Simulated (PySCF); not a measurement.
## Run report: C$_{2}$H$_{8}$Ge$_{2}$N$_{2}$, spin–spin coupling calculation

C$_{2}$H$_{8}$Ge$_{2}$N$_{2}$, computed with LC-wPBE/6-31G indirect spin-spin coupling, non-relativistic, gas phase (PySCF 2.14.0).

The geometry comes from this level: GFN2-xTB. It belongs to a series of runs on one base structure; here: LC-wPBE/6-31G; aux def2-qzvpp-jkfit. Figures and captions count atoms from 1; the log counts them from 0 in places.

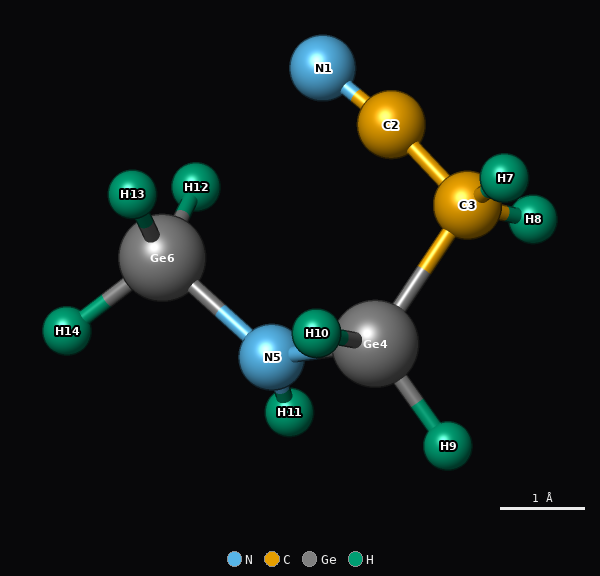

Figure 1. The structure (ball-and-stick view, seen at a tilt; atoms are numbered from 1 in the order of the input). Sticks mark near contacts. Bond lengths as drawn: C–C 1.42 Å, C–Ge 2.02 Å, C–H 1.09 Å, C–N 1.15 Å, Ge–H 1.48 to 1.51 Å, Ge–N 1.80 to 1.84 Å and H–N 1.01 Å.

## The input
```
{"job": {"kind": "j", "xc": "LC-wPBE", "basis": "6-31G", "scf": {"aux": "def2-qzvpp-jkfit"}}, "charge": 0, "multiplicity": 1}
N     -0.658544     0.490459     2.195948
C     -1.282128     0.045295     1.343120
C     -1.915993    -0.493880     0.191308
Ge    -0.628003    -0.131523    -1.323798
N      1.076868    -0.309644    -0.776095
Ge     1.931644     0.570588     0.594301
H     -2.874744    -0.007046     0.013689
H     -2.072785    -1.565774     0.322491
H     -0.859746    -1.098690    -2.457415
H     -0.833949     1.289576    -1.769750
H      1.531927    -1.169931    -1.041294
H      1.942493    -0.233619     1.852414
H      1.292567     1.902965     0.730149
H      3.349716     0.710752     0.102767
```

The first line tells a small driver script what to run in PySCF; the rest is the geometry in Å.

Run on 1 CPU thread, shared host.

Run as:
```bash
OMP_NUM_THREADS=1 python <driver script> task.json out
```

## Log
```
final grid: 113456 points
cycle   1  E = -4342.9476709915  dE = -4.586e-01  |g| = 6.484e-01  |ddm| = 3.637e+00
cycle   2  E = -4342.8974382164  dE =  5.023e-02  |g| = 8.880e-01  |ddm| = 1.316e+00
cycle   3  E = -4343.0595621998  dE = -1.621e-01  |g| = 6.779e-02  |ddm| = 6.961e-01
cycle   4  E = -4343.0603727745  dE = -8.106e-04  |g| = 5.623e-02  |ddm| = 1.101e-01
cycle   5  E = -4343.0610196810  dE = -6.469e-04  |g| = 5.717e-03  |ddm| = 5.682e-02
cycle   6  E = -4343.0610340357  dE = -1.435e-05  |g| = 2.772e-03  |ddm| = 1.508e-02
cycle   7  E = -4343.0610361767  dE = -2.141e-06  |g| = 6.478e-04  |ddm| = 4.253e-03
cycle   8  E = -4343.0610360743  dE =  1.024e-07  |g| = 1.967e-04  |ddm| = 1.574e-03
cycle   9  E = -4343.0610360891  dE = -1.481e-08  |g| = 5.226e-05  |ddm| = 5.899e-04
cycle  10  E = -4343.0610360907  dE = -1.579e-09  |g| = 1.931e-05  |ddm| = 1.500e-04
cycle  11  E = -4343.0610360909  dE = -2.219e-10  |g| = 5.577e-06  |ddm| = 5.403e-05
converged SCF energy = -4343.0610360909

Indirect spin-spin couplings (Hz)
  i      j    bonds     total        FC       PSO       DSO        SD
  0 N    1 C    1    -16.085   -11.392     0.712    -0.069    -5.335
  0 N    2 C    2      3.252     2.704     0.552     0.041    -0.045
  0 N    6 H    3     -2.290    -2.401    -0.150     0.154     0.106
  0 N    7 H    3     -2.389    -2.496    -0.131     0.145     0.094
  0 N    8 H    4     -0.244    -0.462    -0.032     0.254    -0.003
  0 N   10 H    5      0.169     0.046     0.023     0.114    -0.014
  0 N   11 H    6     -1.745    -1.521    -0.031    -0.252     0.059
  0 N   12 H    6     -1.761    -1.589     0.000    -0.226     0.054
  0 N   13 H    6     -2.091    -2.339    -0.045     0.283     0.010
  1 C    2 C    1     70.300    71.750    -1.804     0.355         -
  1 C    4 N    3     -0.316    -0.316     0.030    -0.033     0.002
  1 C    6 H    2    -12.425   -12.385    -0.189     0.150         -
  1 C    7 H    2    -12.599   -12.581    -0.197     0.179         -
  1 C    8 H    3      3.120     3.700     0.109    -0.689         -
  1 C    9 H    3     -0.654    -0.570    -0.015    -0.069         -
  1 C   11 H    5      0.404     0.344    -0.154     0.214         -
  1 C   12 H    5      0.504     0.407    -0.198     0.294         -
  1 C   13 H    5     -0.242     0.361     0.056    -0.660         -
  2 C    4 N    2     -1.315    -1.204    -0.006     0.017    -0.123
  2 C    6 H    1    152.295   149.819     1.191     1.284         -
  2 C    7 H    1    152.524   150.031     1.194     1.298         -
  2 C    8 H    2      9.181     9.608     0.066    -0.493         -
  2 C    9 H    2     11.944    12.326     0.027    -0.409         -
  2 C   10 H    3     -0.983    -0.729     0.095    -0.349         -
  2 C   11 H    4      0.186     0.199     0.016    -0.028         -
  2 C   13 H    4     -0.550    -0.090     0.099    -0.559         -
  4 N    6 H    3     -1.101    -1.304    -0.027     0.225     0.005
  4 N    7 H    3      0.205     0.203    -0.018     0.044    -0.024
  4 N    8 H    2     -2.613    -2.835     0.014     0.179     0.029
  4 N    9 H    2     -7.035    -7.201    -0.019     0.170     0.016
  4 N   10 H    1    -70.588   -66.875    -2.519    -0.887    -0.306
  4 N   11 H    2     -1.343    -1.497    -0.082     0.213     0.022
  4 N   12 H    2     -4.105    -4.204    -0.056     0.144     0.011
  4 N   13 H    2     -4.718    -4.765    -0.073     0.103     0.016
  6 H    7 H    2    -22.555   -22.220     1.112    -1.446         -
  6 H    8 H    3     -2.208    -1.034     0.313    -1.487         -
  6 H    9 H    3      1.042     0.856    -0.043     0.228         -
  6 H   10 H    4     -1.776    -0.109     0.571    -2.238         -
  6 H   11 H    5     -0.452     0.263     0.316    -1.032         -
  6 H   13 H    5     -0.891     0.678     0.393    -1.963         -
  7 H    8 H    3      1.723     1.762    -0.007    -0.032         -
  7 H    9 H    3      3.151     5.871     0.708    -3.429         -
  7 H   10 H    4     -0.270    -0.026     0.072    -0.317         -
  7 H   12 H    5     -0.684     0.087     0.308    -1.079         -
  7 H   13 H    5     -1.572    -0.083     0.339    -1.828         -
  8 H    9 H    2      7.338    11.439     0.485    -4.586         -
  8 H   10 H    3      3.474     3.043    -0.234     0.666         -
  8 H   11 H    4     -0.646     1.102     0.322    -2.071         -
  8 H   12 H    4     -2.557    -0.313     0.381    -2.624         -
  8 H   13 H    4     -0.992     0.476     0.298    -1.766         -
  9 H   10 H    3      3.782     6.948     0.671    -3.837         -
  9 H   11 H    4     -1.661     0.290     0.341    -2.293         -
  9 H   12 H    4      1.318    -0.226    -0.376     1.921         -
  9 H   13 H    4     -1.033     0.092     0.180    -1.305         -
 10 H   11 H    3     -1.720    -0.929     0.120    -0.910         -
 10 H   12 H    3      6.219     9.829     0.769    -4.379         -
 10 H   13 H    3      0.796     0.707    -0.022     0.111         -
 11 H   12 H    2      3.633     8.353     0.531    -5.251         -
 11 H   13 H    2     14.677    18.455     0.447    -4.225         -
 12 H   13 H    2      2.159     6.288     0.466    -4.595         -
```

## Key numbers

- outcome: converged
- total energy: −4343.061036 hartree
- HOMO: −9.48 eV
- LUMO: 2.51 eV
- dipole moment: 3.57 D
- wall time: 80 s
- peak memory: 0.92 GiB

Settings chosen away from the usual ones: LC-wPBE/6-31G; aux def2-qzvpp-jkfit. Spin–orbit coupling is left out, which matters for the heavy atoms.
